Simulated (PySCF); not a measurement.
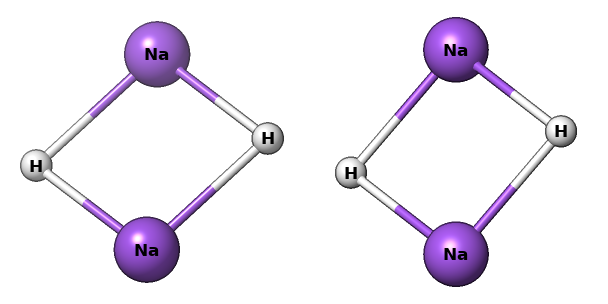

Two views of one molecule.

Computed geometry: PBE0-D3(BJ)/def2-SVP optimisation. No frequency run is at hand to confirm it as a minimum.

Description:

The molecule is Na₂H₂. This geometry has D2h symmetry. All atoms lie on one plane. Coordination: 2 Na bent.

The parts below concern this one geometry. Atoms keep their numbers from picture to picture.

## Polarisability

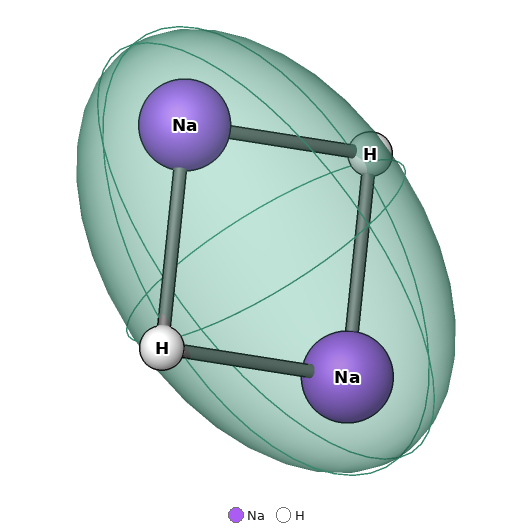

The ellipsoid shows the static dipole polarisability: its half-axes are proportional to the principal values. No frequency run is at hand to confirm it as a minimum. Level of theory: B3LYP/def2-SVPD (PySCF 2.14.0).

> Give the principal values, the mean and the anisotropy.

Principal values 42.8, 46.8, 69.4 bohr³; mean 53.0 bohr³ (7.86 Å³); anisotropy 24.9 bohr³, so the longest axis is 1.62 times the shortest.

## Excitation

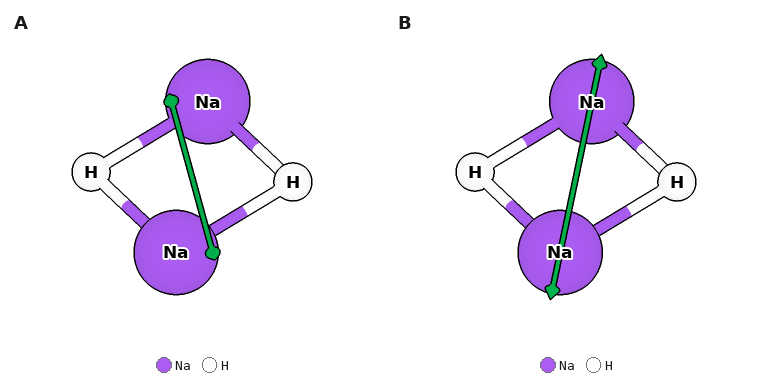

The double arrows show the directions of two transition dipoles from the ground state (lengths mean nothing). No frequency run is at hand to confirm it as a minimum. Level of theory: TDDFT B3LYP/def2-SVPD, vertical, gas phase, core orbitals frozen in the response (PySCF 2.14.0).

> One belongs to singlet state 4 and one to singlet state 8. Which is which?

A: state 8, 5.09 eV (244 nm), oscillator strength 0.27, mainly HOMO−1 → LUMO+2 (weight 1.00); polarised normal to the molecular plane.
B: state 4, 4.29 eV (289 nm), oscillator strength 0.22, mainly HOMO−1 → LUMO (weight 0.98); polarised in the molecular plane.

## NMR shielding

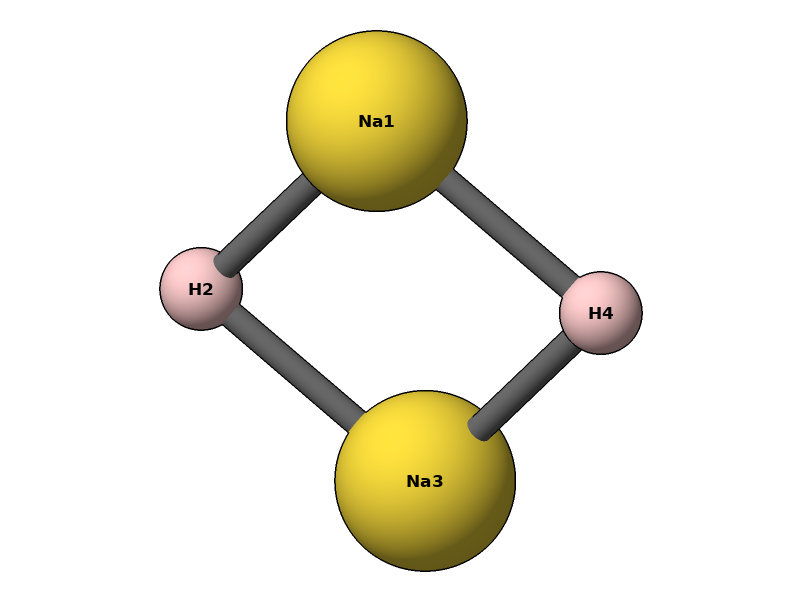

No frequency run is at hand to confirm it as a minimum. Level of theory: GIAO KT2/pcSseg-1 NMR shielding, non-relativistic, gas phase (PySCF 2.14.0). Principal shieldings σ11 ≤ σ22 ≤ σ33, span Ω = σ33 − σ11, skew κ = 3(σiso − σ22)/Ω.

Give the shielding tensors of the Na atoms.

```tsv
atom	σ11	σ22	σ33	σiso	Ω	κ
Na1, Na3	498.1	502.4	578.9	526.5	80.7	0.89
```

Shieldings and span in ppm.

Wall times with 4 atoms in the input: KT2/pcSseg-1 NMR shielding, 1.7 s; PBE0-D3(BJ)/def2-SVP geometry optimisation, 4.9 s; TDDFT B3LYP/def2-SVPD, 5.3 s. They ran on one thread (processor not recorded). Each time covers all that its run computed.
